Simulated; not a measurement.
# BiSbS4: what a guessed cell relaxes into, part 4 of 4

The task: take a trial cell of BiSbS4 to zero force and stress.

DFT PBE, scalar-relativistic, plane waves, PAW.

**6. Second relaxation, mesh chosen anew**

Input file input.yaml:

```yaml
crystal:
  lattice:
    - [5.7080763334, 0.0, 0.0]
    - [-2.8540381667, 4.9433391115, 0.0]
    - [0.0, 0.0, 5.7554400576]
  atoms:
    - { symbol: Sb, position: [0.0, 0.0, 0.5] }
    - { symbol: Bi, position: [0.0, 0.0, 0.0] }
    - { symbol: S, position: [0.3333333333, 0.6666666667, 0.3286831717] }
    - { symbol: S, position: [0.6666666667, 0.3333333333, 0.3286831717] }
    - { symbol: S, position: [0.6666666667, 0.3333333333, 0.6713168283] }
    - { symbol: S, position: [0.3333333333, 0.6666666667, 0.6713168283] }
basis:
  ecutwfc: 420
kpoints:
  mp_grid: { grid: [12, 12, 8] }
hamiltonian:
  xc: pbe
scf:
  occupations: { method: gaussian, width: 0.1 }
output:
  forces: true
  stress: true
  eigenvalues: true
  write_density: true
  write_potential: true
  elf: true
  volumetric_format: npy
relax:
  adjacent_minimum: "off"
  f_tol: 0.01
  max_steps: 80
  cell: { stress_tol: 0.05 }
```

Command:

```sh
> dft run input.yaml --threads 1 --pin off --max-ram 2560MiB --backend cpu --events-out ev --progress --plain --runs-dir out
```

What it wrote:

```text
Warning: RAYON_NUM_THREADS=1 ignored (pool sized by the plan → 1); use --threads N
Engine: dft, x86_64-unknown-linux-gnu
Pseudopotentials: kind: paw
Pseudopotential: Sb, paw, valence charge 15, recommended cutoff 420 eV (normal), Sb.paw
Pseudopotential: Bi, paw, valence charge 15, recommended cutoff 420 eV (normal), Bi.paw
Pseudopotential: S, paw, valence charge 6, recommended cutoff 420 eV (normal), S.paw
Functional definition: PBE
  parameter kappa = 0.804
  parameter beta = 0.06672455060314922
  exchange = pbe_x(kappa = kappa, mu = beta*pi^2/3)
  correlation = pbe_c(beta = beta)
Crystal: 6 atoms, lattice volume = 162.401 Å³
Basis set: ecut = 420 eV, 3235 PW (Γ), exchange–correlation on 80×80×80 points (8 copies of the dense FFT grid, shifted against one another)
Bands: 33, of which v1, the nominal top of the filled ones, is band 27 counted from 1 (26 counted from 0)
Symmetry: 24 space group operations
Space group: P6/mmm (ITA 191), of the structure as read, at distance tolerance 5.5e-5 Å
k-points: 95 of 1152
Non-local potential: Sb, projectors of the file, l = 0: 2, l = 1: 2, l = 2: 2, l = 3: 2
Non-local potential: Bi, projectors of the file, l = 0: 2, l = 1: 2, l = 2: 2, l = 3: 2
Non-local potential: S, projectors of the file, l = 0: 2, l = 1: 2, l = 2: 2
PAW form: soft (Blöchl's): semilocal exchange-correlation on the pseudo side does not see the compensation charge
PAW one-centre angular grid: Sb, 590 points (default); XC on 64 Gauss nodes
PAW one-centre angular grid: Bi, 590 points (default); XC on 64 Gauss nodes
PAW one-centre angular grid: S, 110 points (default); XC on 64 Gauss nodes
Initial density: superposition of atomic densities (neutral atoms: chi_scale 0, normalization atom), corrected by the library's trained network
Initial wavefunctions: pseudopotential atomic-orbital guess
Functional: x = pbe(κ = 0.804, μ = 0.2195149727645171), c = pbe(β = 0.06672455060314922)
SCF iter   1: F=—  HF=-22485.922623 eV  |F-HF|=—  |Δ(HF+E_count)|=         —  Δρ=8.34e-3  dr2=3.62e-1  ethr=1.77e-3  ⟨swp⟩=8.3  Hψ=14871  notcnv=0
preconditioner: auto → LDOS  [metal: Δε(μ)=0.006 eV  Ē_g=7.787 eV  σ=0.100 eV  W_gap=0.03  n_scr=28 (ndim 8)  ℏωp=17.0 eV  f_vac=0.012  D(μ)=4.75/eV (n_scr^D=28)  β→1.0]
SCF iter   2: F=—  HF=-22485.861151 eV  |F-HF|=—  |Δ(HF+E_count)|=   6.15e-2  Δρ=2.31e-3  dr2=2.16e-2  ethr=6.71e-4  ⟨swp⟩=2.5  Hψ=4216  notcnv=0  defer=22
SCF iter   3: F=—  HF=-22485.859494 eV  |F-HF|=—  |Δ(HF+E_count)|=   1.66e-3  Δρ=1.41e-3  dr2=5.86e-3  ethr=4.00e-5  ⟨swp⟩=2.0  Hψ=4385  notcnv=0  defer=22
SCF iter   4: F=—  HF=-22485.858115 eV  |F-HF|=—  |Δ(HF+E_count)|=   1.38e-3  Δρ=3.47e-4  dr2=3.41e-4  ethr=1.08e-5  ⟨swp⟩=2.1  Hψ=4637  notcnv=0  defer=22
SCF iter   5: F=—  HF=-22485.858057 eV  |F-HF|=—  |Δ(HF+E_count)|=   5.78e-5  Δρ=8.50e-5  dr2=1.16e-5  ethr=6.32e-7  ⟨swp⟩=2.0  Hψ=4332  notcnv=0  defer=22
SCF iter   6: F=—  HF=-22485.858136 eV  |F-HF|=—  |Δ(HF+E_count)|=   7.88e-5  Δρ=2.43e-5  dr2=1.50e-6  ethr=2.14e-8  ⟨swp⟩=2.0  Hψ=5685  notcnv=0  defer=25
SCF iter   7: F=-22485.858136 eV  HF=-22485.858136 eV  |F-HF|=7.25e-9  |Δ(HF+E_count)|=   1.96e-7  Δρ=5.50e-6  dr2=4.42e-8  ethr=1.85e-10  ⟨swp⟩=11.9  Hψ=27095  notcnv=0
SCF 1 converged in 7 iterations: F = -22485.858136 eV  dr2 = 4.42e-8
relax step   1: F+E_penalty+E_count = -22485.85813585 eV  Δ(F+E_penalty+E_count) = +0.000e0 eV  max|allowed force component| = 5.273e-2 eV/Å  Δτ_max = 0.0000 Å  P = +0.019 GPa  Ω = 162.401 Å³  (7 SCF iters, dr2 threshold 1.00e-7 eV, accepted)
Crystal: 6 atoms, lattice volume = 163.207 Å³
Initial density: handed on by an earlier stage of this run
Initial wavefunctions: those handed on with the density
iter 1 solved again at ethr=3.77e-7 eV; its pass at ethr=3.10e-3 eV (dr2=2.03e-4 eV) is discarded
SCF iter   1: F=—  HF=-22485.858571 eV  |F-HF|=—  |Δ(HF+E_count)|=         —  Δρ=2.25e-4  dr2=2.17e-4  ethr=3.77e-7  ⟨swp⟩=3.3  Hψ=18406  notcnv=0
preconditioner: auto → LDOS  [metal: Δε(μ)=0.005 eV  Ē_g=7.817 eV  σ=0.100 eV  W_gap=0.03  n_scr=28 (ndim 8)  ℏωp=16.9 eV  f_vac=0.014  D(μ)=5.68/eV (n_scr^D=40)  β→1.0]
SCF iter   2: F=—  HF=-22485.858547 eV  |F-HF|=—  |Δ(HF+E_count)|=   2.43e-5  Δρ=9.55e-5  dr2=3.88e-5  ethr=3.77e-7  ⟨swp⟩=2.0  Hψ=4246  notcnv=0
SCF iter   3: F=—  HF=-22485.858598 eV  |F-HF|=—  |Δ(HF+E_count)|=   5.12e-5  Δρ=4.53e-5  dr2=7.13e-6  ethr=7.18e-8  ⟨swp⟩=2.0  Hψ=4407  notcnv=0
SCF iter   4: F=—  HF=-22485.858597 eV  |F-HF|=—  |Δ(HF+E_count)|=   1.02e-6  Δρ=1.12e-5  dr2=4.75e-7  ethr=1.32e-8  ⟨swp⟩=2.0  Hψ=4091  notcnv=0
SCF iter   5: F=-22485.858597 eV  HF=-22485.858597 eV  |F-HF|=1.99e-8  |Δ(HF+E_count)|=   2.38e-8  Δρ=2.78e-6  dr2=2.97e-8  ethr=3.22e-10  ⟨swp⟩=11.2  Hψ=23829  notcnv=0
SCF 2 converged in 5 iterations: F = -22485.858597 eV  dr2 = 2.97e-8
relax step   2: F+E_penalty+E_count = -22485.85859705 eV  Δ(F+E_penalty+E_count) = -4.612e-4 eV  max|allowed force component| = 3.067e-2 eV/Å  Δτ_max = 0.0016 Å  P = -0.037 GPa  Ω = 163.207 Å³  energy of the carried Pulay correction = -7.916e-5 eV  (5 SCF iters, dr2 threshold 1.74e-7 eV, accepted)
Crystal: 6 atoms, lattice volume = 163.647 Å³
iter 1 solved again at ethr=5.36e-7 eV; its pass at ethr=3.10e-3 eV (dr2=2.89e-4 eV) is discarded
SCF iter   1: F=—  HF=-22485.858771 eV  |F-HF|=—  |Δ(HF+E_count)|=         —  Δρ=2.99e-4  dr2=3.52e-4  ethr=5.36e-7  ⟨swp⟩=2.1  Hψ=16591  notcnv=0
preconditioner: auto → LDOS  [metal: Δε(μ)=0.013 eV  Ē_g=7.827 eV  σ=0.100 eV  W_gap=0.07  n_scr=28 (ndim 8)  ℏωp=16.9 eV  f_vac=0.015  D(μ)=5.54/eV (n_scr^D=40)  β→1.0]
SCF iter   2: F=—  HF=-22485.858728 eV  |F-HF|=—  |Δ(HF+E_count)|=   4.31e-5  Δρ=1.25e-4  dr2=7.58e-5  ethr=5.36e-7  ⟨swp⟩=2.0  Hψ=4751  notcnv=0
SCF iter   3: F=—  HF=-22485.858779 eV  |F-HF|=—  |Δ(HF+E_count)|=   5.07e-5  Δρ=6.55e-5  dr2=1.81e-5  ethr=1.40e-7  ⟨swp⟩=2.0  Hψ=4278  notcnv=0
SCF iter   4: F=—  HF=-22485.858776 eV  |F-HF|=—  |Δ(HF+E_count)|=   2.86e-6  Δρ=2.06e-5  dr2=1.54e-6  ethr=3.35e-8  ⟨swp⟩=2.0  Hψ=4138  notcnv=0
SCF iter   5: F=-22485.858775 eV  HF=-22485.858775 eV  |F-HF|=3.80e-8  |Δ(HF+E_count)|=   2.53e-7  Δρ=4.88e-6  dr2=6.86e-8  ethr=1.73e-10  ⟨swp⟩=9.7  Hψ=24583  notcnv=0
SCF 3 converged in 5 iterations: F = -22485.858775 eV  dr2 = 6.86e-8
  Residual-converged pass: ⟨swp⟩=1.0  Hψ=3519  notcnv=0  max |occ|·‖R‖ = 7.1e-9 eV (tolerance 1.0e-8 eV)  dr2=6.86e-8  dr2_onsite=5.24e-10  max |Δocc| = 5.7e-12
relax step   3: F+E_penalty+E_count = -22485.85877542 eV  Δ(F+E_penalty+E_count) = -1.784e-4 eV  max|allowed force component| = 1.361e-2 eV/Å  Δτ_max = 0.0008 Å  P = +0.013 GPa  Ω = 163.647 Å³  energy of the carried Pulay correction = -1.222e-4 eV  (5 SCF iters, dr2 threshold 9.34e-8 eV, accepted)
Crystal: 6 atoms, lattice volume = 163.850 Å³
iter 1 solved again at ethr=1.44e-7 eV; its pass at ethr=3.10e-3 eV (dr2=7.80e-5 eV) is discarded
SCF iter   1: F=—  HF=-22485.858713 eV  |F-HF|=—  |Δ(HF+E_count)|=         —  Δρ=1.16e-4  dr2=6.92e-5  ethr=1.44e-7  ⟨swp⟩=2.4  Hψ=16559  notcnv=0
preconditioner: auto → LDOS  [metal: Δε(μ)=0.013 eV  Ē_g=7.823 eV  σ=0.100 eV  W_gap=0.07  n_scr=28 (ndim 8)  ℏωp=16.9 eV  f_vac=0.015  D(μ)=5.56/eV (n_scr^D=40)  β→1.0]
SCF iter   2: F=—  HF=-22485.858780 eV  |F-HF|=—  |Δ(HF+E_count)|=   6.67e-5  Δρ=3.34e-5  dr2=3.16e-6  ethr=1.28e-7  ⟨swp⟩=2.1  Hψ=3828  notcnv=0
SCF iter   3: F=—  HF=-22485.858770 eV  |F-HF|=—  |Δ(HF+E_count)|=   9.73e-6  Δρ=8.45e-6  dr2=2.20e-7  ethr=5.86e-9  ⟨swp⟩=2.0  Hψ=5227  notcnv=0
SCF iter   4: F=—  HF=-22485.858770 eV  |F-HF|=—  |Δ(HF+E_count)|=   2.50e-8  Δρ=3.42e-6  dr2=2.60e-8  ethr=4.08e-10  ⟨swp⟩=2.0  Hψ=5208  notcnv=0
SCF iter   5: F=-22485.858770 eV  HF=-22485.858770 eV  |F-HF|=1.14e-9  |Δ(HF+E_count)|=   3.17e-9  Δρ=7.76e-7  dr2=2.45e-9  ethr=2.14e-11  ⟨swp⟩=9.1  Hψ=20975  notcnv=0
SCF 4 converged in 5 iterations: F = -22485.858770 eV  dr2 = 2.45e-9
relax step   4: F+E_penalty+E_count = -22485.85877018 eV  Δ(F+E_penalty+E_count) = +5.236e-6 eV  max|allowed force component| = 9.699e-3 eV/Å  Δτ_max = 0.0010 Å  P = -0.024 GPa  Ω = 163.850 Å³  energy of the carried Pulay correction = -1.420e-4 eV  (5 SCF iters, dr2 threshold 1.16e-8 eV, accepted)
Initial wavefunctions: pseudopotential atomic-orbital guess (no wavefunctions were taken with the density)
iter 1 solved again at ethr=2.07e-7 eV; its pass at ethr=3.10e-3 eV (dr2=1.12e-4 eV) is discarded
SCF iter   1: F=—  HF=-22485.858768 eV  |F-HF|=—  |Δ(HF+E_count)|=         —  Δρ=3.96e-5  dr2=7.05e-8  ethr=2.07e-7  ⟨swp⟩=3.3  Hψ=23892  notcnv=0
eigensolver tolerance schedule: the retry pair's looser diagonalisation over-reported the residual by 1584.99 of it (diagonalisation noise at 0.12 of the residual, at the tolerance the schedule requests for it); recorded, not acted on — ethr = c·dr2/N_el stays at c = 1.0e-1
SCF iter   2: F=—  HF=-22485.858908 eV  |F-HF|=—  |Δ(HF+E_count)|=   1.40e-4  Δρ=2.78e-6  dr2=9.88e-9  ethr=1.31e-10  ⟨swp⟩=3.3  Hψ=7848  notcnv=0
SCF iter   3: F=—  HF=-22485.858908 eV  |F-HF|=—  |Δ(HF+E_count)|=   1.66e-9  Δρ=7.35e-7  dr2=7.21e-10  ethr=1.83e-11  ⟨swp⟩=2.0  Hψ=5705  notcnv=0
SCF iter   4: F=—  HF=-22485.858908 eV  |F-HF|=—  |Δ(HF+E_count)|=   2.67e-9  Δρ=2.05e-7  dr2=1.00e-10  ethr=1.33e-12  ⟨swp⟩=2.0  Hψ=5720  notcnv=0
SCF iter   5: F=-22485.858908 eV  HF=-22485.858908 eV  |F-HF|=0.00e0  |Δ(HF+E_count)|=  4.73e-11  Δρ=8.05e-8  dr2=1.08e-11  ethr=1.00e-12  ⟨swp⟩=8.7  Hψ=17080  notcnv=0
SCF 5 converged in 5 iterations: F = -22485.858908 eV  dr2 = 1.08e-11
relax step   5: F+E_penalty+E_count = -22485.85890760 eV  Δ(F+E_penalty+E_count) = -1.374e-4 eV  max|allowed force component| = 9.707e-3 eV/Å  Δτ_max = 0.0000 Å  P = -0.024 GPa  Ω = 163.850 Å³  stress off target by 3.44e-2 GPa  SCF on the basis re-selected at this cell (its energy is not comparable with the rows above)  (5 SCF iters)
basis re-selected at this cell: Δ(F+E_penalty+E_count) = -1.374e-4 eV, ΔP = -0.000 GPa vs the last step (what re-selecting the basis moved, of the pressure what is left beyond the Pulay correction that the steps carried, after the strain that the cell walked since its last selection, with what the two solves' SCF thresholds leave and, on support functions, any second-order correction that the steps lacked; it is no measure of the basis error at this ecutwfc). This SCF's stress stands 3.44e-2 GPa from its target on what of the cell is left free (relax.cell.stress_tol is 5.00e-2 GPa) and its largest allowed force component is 9.71e-3 eV/Å (relax.f_tol is 1.00e-2 eV/Å): within both
SCF converged after 5 iterations
Free energy (F): -22485.858908 eV
Harris-Foulkes:  -22485.858908 eV  (|F-HF|=0.00e0)
Internal energy: -22485.831087 eV  (E = F + TS)
E sigma→0 (E₀):  -22485.844997 eV
Entropy (-TS):   -0.027821 eV (-4.637 meV/atom)
Fermi energy:    6.433259 eV
--- Per-component energies (eV) ---
  E_band       = -387.257841
  E_kinetic    = 926.469428
  E_local      = -4260.819389  (includes V_loc(G=0)·N_el)
  E_nonlocal   = 1037.031976
  E_hartree    = 1644.742763
  E_xc         = -671.887638
  E_vxc        = -581.649352  (∫ρ·V_xc dr)
  E_paw        = -17637.917860  (= ΣΔE_a)
  E_vpaw       = -797.775496  (= ΣTr[D̂ρ^β])
  E_aug_tail   = -0.000433  (compensation charges beyond the density's cutoff)
  E_ewald      = -3523.449933
  E_smearing   = -0.027821  (= −TS)
  E_closure    = -0.000000  (closes the sum)
  Σ components = -22485.858908   (vs F -22485.858908, Δ=0.00e0)
--- Forces (eV/Å), atoms counted from 1 ---
  atom   1  Sb    -0.00000000     0.00000000     0.00000000
  atom   2  Bi    -0.00000000    -0.00000000     0.00000000
  atom   3  S      0.00000000    -0.00000000     0.00970749
  atom   4  S     -0.00000000     0.00000000     0.00970749
  atom   5  S     -0.00000000     0.00000000    -0.00970749
  atom   6  S      0.00000000    -0.00000000    -0.00970749
  max |Σ_I F_I| component: 3.47e-18 eV/Å
--- Stress (GPa, compression-positive) ---
       -0.019110      -0.000000       0.000000
       -0.000000      -0.019110      -0.000000
        0.000000      -0.000000      -0.034388
  P = ⅓ Tr σ = -0.0242 GPa (-0.242 kbar)
--- Band table (eV; the first three rows and the last of 95) ---
  k-point 0: bands = ["-23.0418", "-23.0418", "-22.9934", "-22.9734", "-22.9734", "-16.4286", "-16.3672", "-16.3672", "-16.3655", "-16.3655", "-9.6706", "-8.8327", "-4.8677", "-4.6192", "-3.6197", "-1.0544", "0.9636", "1.3644", "1.3644", "1.5963", "2.1464", "2.1464", "2.5429", "4.8803", "4.8803", "6.3086", "6.3086", "6.3371", "6.3371", "7.8964", "7.8964", "10.3653", "11.1935"]
  k-point 1: bands = ["-23.0418", "-23.0418", "-22.9922", "-22.9733", "-22.9733", "-16.4303", "-16.3675", "-16.3675", "-16.3655", "-16.3655", "-9.6631", "-8.8289", "-4.9694", "-4.4975", "-3.6507", "-1.3266", "0.9559", "1.3765", "1.3765", "1.6814", "2.1811", "2.1811", "3.1092", "4.8299", "4.8299", "5.8641", "5.8641", "6.7037", "6.7037", "7.9363", "7.9363", "9.8153", "10.8623"]
  k-point 2: bands = ["-23.0418", "-23.0418", "-22.9893", "-22.9731", "-22.9731", "-16.4343", "-16.3684", "-16.3684", "-16.3655", "-16.3655", "-9.6449", "-8.8195", "-5.1262", "-4.2578", "-3.7234", "-1.9277", "1.1179", "1.4065", "1.4065", "1.8924", "2.2714", "2.2714", "4.3466", "4.7116", "4.7116", "5.4109", "5.4109", "6.9813", "6.9813", "8.0031", "8.0031", "8.8865", "10.1947"]
  k-point 94: bands = ["-23.0417", "-23.0417", "-22.9851", "-22.9728", "-22.9728", "-16.4399", "-16.3698", "-16.3698", "-16.3653", "-16.3653", "-9.2106", "-9.2106", "-4.3812", "-4.3812", "-4.3563", "-3.3406", "1.5781", "1.5781", "1.8631", "2.1707", "2.1707", "3.9040", "4.3204", "4.6216", "4.6216", "6.9881", "6.9881", "7.0112", "7.0822", "7.0822", "7.5704", "7.7148", "9.2383"]
--- Relaxed structure (4 steps of the walk, 4 accepted, 1 SCFs on fresh bases) ---
  F+E_penalty+E_count = -22485.85890760 eV   max|allowed force component| = 9.707e-3 eV/Å   (the final SCF, on the basis selected at the relaxed cell)
  cell:  # Å, volume = 163.8501 Å³
    - [5.736698852540552, 0.0, 0.0]
    - [-2.868349426270276, 4.968126940161158, 0.0]
    - [0.0, 0.0, 5.74899386125507]
  atoms:
    - { symbol: Sb, position: [-1.6604858848259366e-34, -1.319976361720309e-34, 0.5] }
    - { symbol: Bi, position: [-1.9422441816899262e-34, -1.630439672009636e-34, 6.279289168942152e-21] }
    - { symbol: S, position: [0.3333333333333333, 0.6666666666666666, 0.32893951098239105] }
    - { symbol: S, position: [0.6666666666666666, 0.3333333333333333, 0.32893951098239105] }
    - { symbol: S, position: [0.6666666666666666, 0.3333333333333333, 0.671060489017609] }
    - { symbol: S, position: [0.3333333333333333, 0.6666666666666666, 0.671060489017609] }
```

Wall time 2.8 min (1 thread of Intel Xeon Platinum 8259CL at 2.50GHz (Skylake/Cascade Lake), shared host); peak memory 0.74 GiB.

Relaxation path:

| step | E - E(step 1) (eV/cell) | largest force component (eV/Å) | pressure (GPa) | volume (Å³) |
| --- | --- | --- | --- | --- |
| 1 | 0.0000 | 0.0527 | 0.02 | 162.40 |
| 2 | -0.0005 | 0.0307 | -0.04 | 163.21 |
| 3 | -0.0006 | 0.0136 | 0.01 | 163.65 |
| 4 | -0.0006 | 0.0097 | -0.02 | 163.85 |
| 5 | -0.0008 | 0.0097 | -0.02 | 163.85 |

Step 1 is the start. Step 5 repeats the geometry before it on a plane-wave basis chosen anew for that cell, so its energy need not be comparable with the rows above.

|  | before | after | change |
| --- | --- | --- | --- |
| a (Å) | 5.708 | 5.737 | +0.5 % |
| b (Å) | 5.708 | 5.737 | +0.5 % |
| c (Å) | 5.755 | 5.749 | -0.1 % |
| volume (Å³/atom) | 27.07 | 27.31 | +0.9 % |
| shortest distance (Å) | 1.972 | 1.967 | -0.3 % |
| space group (0.01 Å) | P6/mmm | P6/mmm | same |

Forces and stress were held to the start's 24 operations: a distortion of lower symmetry was not tested.

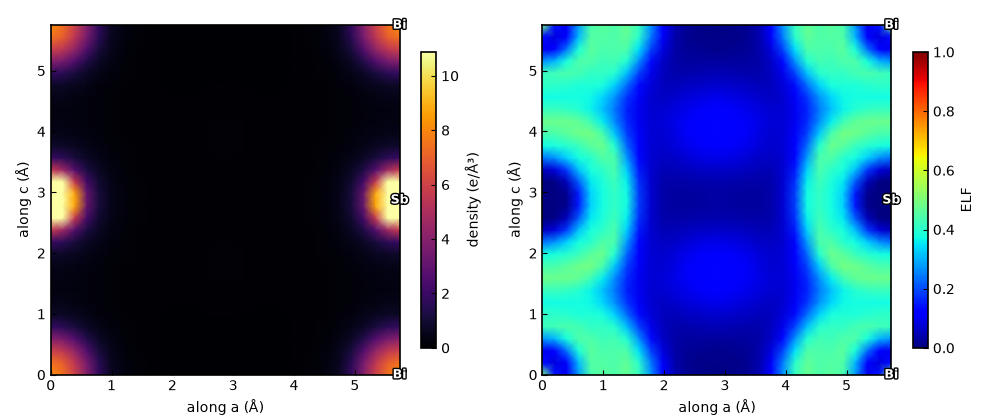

Density (left) and ELF (right) in a lattice plane of the grid's cell (edges 5.74 and 5.75 Å, at 1.000 of the third edge), which holds Sb and Bi. Only atoms in the plane are labelled; the density scale stops at 10.88 e/Å³. Both are smooth fields of the valence electrons: close to the nuclei they are not physical.

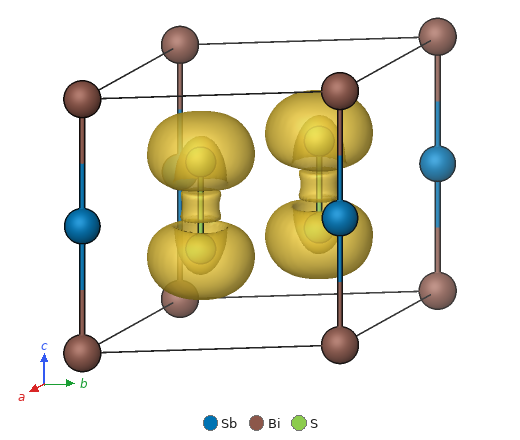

Surface of ELF = 0.74, drawn in one cell.

Outside the cores ELF peaks at 0.91 beside S, off the lines to its neighbours, 0.8 Å from S; 0.80 on the S–S line, 0.9 Å from S; 0.49 beside Sb, off the lines to its neighbours, 1.3 Å from Sb.

**7. Variant: occupations.method fermi_dirac, occupations.width 0.01**

Input file input.yaml:

```yaml
crystal:
  lattice:
    - [5.7366988525, 0.0, 0.0]
    - [-2.8683494263, 4.9681269402, 0.0]
    - [0.0, 0.0, 5.7489938613]
  atoms:
    - { symbol: Sb, position: [0.0, 0.0, 0.5] }
    - { symbol: Bi, position: [0.0, 0.0, 0.0] }
    - { symbol: S, position: [0.3333333333, 0.6666666667, 0.328939511] }
    - { symbol: S, position: [0.6666666667, 0.3333333333, 0.328939511] }
    - { symbol: S, position: [0.6666666667, 0.3333333333, 0.671060489] }
    - { symbol: S, position: [0.3333333333, 0.6666666667, 0.671060489] }
basis:
  ecutwfc: 420
kpoints:
  mp_grid: { grid: [12, 12, 8] }
hamiltonian:
  xc: pbe
scf:
  occupations: { method: fermi_dirac, width: 0.01 }
output:
  forces: true
  eigenvalues: true
  stress: true
```

Command:

```sh
> dft run input.yaml --threads 1 --pin off --max-ram 2560MiB --backend cpu --events-out ev --progress --plain --runs-dir out
```

What it wrote, cut to the lines that bear on the results:

```text
Warning: RAYON_NUM_THREADS=1 ignored (pool sized by the plan → 1); use --threads N
[...]
Pseudopotentials: kind: paw
Pseudopotential: Sb, paw, valence charge 15, recommended cutoff 420 eV (normal), Sb.paw
Pseudopotential: Bi, paw, valence charge 15, recommended cutoff 420 eV (normal), Bi.paw
Pseudopotential: S, paw, valence charge 6, recommended cutoff 420 eV (normal), S.paw
Functional definition: PBE
[...]
Crystal: 6 atoms, lattice volume = 163.850 Å³
[...]
  atom   3  S      0.00000000     0.00000000     0.04285312
  atom   4  S     -0.00000000     0.00000000     0.04285312
  atom   5  S     -0.00000000    -0.00000000    -0.04285312
  atom   6  S      0.00000000    -0.00000000    -0.04285312
[...]
--- Stress (GPa, compression-positive) ---
        0.028302       0.000000       0.000000
        0.000000       0.028302       0.000000
        0.000000       0.000000      -0.201107
  P = ⅓ Tr σ = -0.0482 GPa (-0.482 kbar)
--- Band table (eV; the first three rows and the last of 95) ---
[...]
```

It took 36 s on 1 thread of Intel Xeon Platinum 8259CL at 2.50GHz (Skylake/Cascade Lake), shared host; peak memory 0.67 GiB.

```csv
run,ending,energy change,pressure (GPa),gap (eV),force (eV/Å),cycles,time
step 6,converged,0,0.0,0.00,0.01,-,2.8 min
variant,converged,0.0 meV/atom (σ→0),0.0,0.00,0.04,8,36 s
```

Changing the smearing moves the energy by 0.0 meV/atom (σ→0 values), and the largest force goes from 0.01 to 0.04 eV/Å.

**8. Outcome**

What follows sums up all 4 parts. Changes of volume or cell count from the first structure of part 1.

| quantity | value |
| --- | --- |
| symmetry at the end (tolerance 0.05 Å) | space group P6/mmm (No. 191) |
| conventional cell | a = 5.737 Å, b = 5.737 Å, c = 5.749 Å, α = 90.00°, β = 90.00°, γ = 120.00° |
| volume | 27.31 Å³/atom |
| energy over the elements | +0.57 eV/atom |
| gap on the mesh | none (metal) |

What this shows: The space group P6/mmm (No. 191) is kept, and the volume per atom shrinks by 11.3 % from the first guess. With a positive formation energy it can't be a ground state. No finished test with a distortion of lower symmetry is shown, so the end may be a saddle point. Spin-orbit coupling is left out for Bi, Sb.
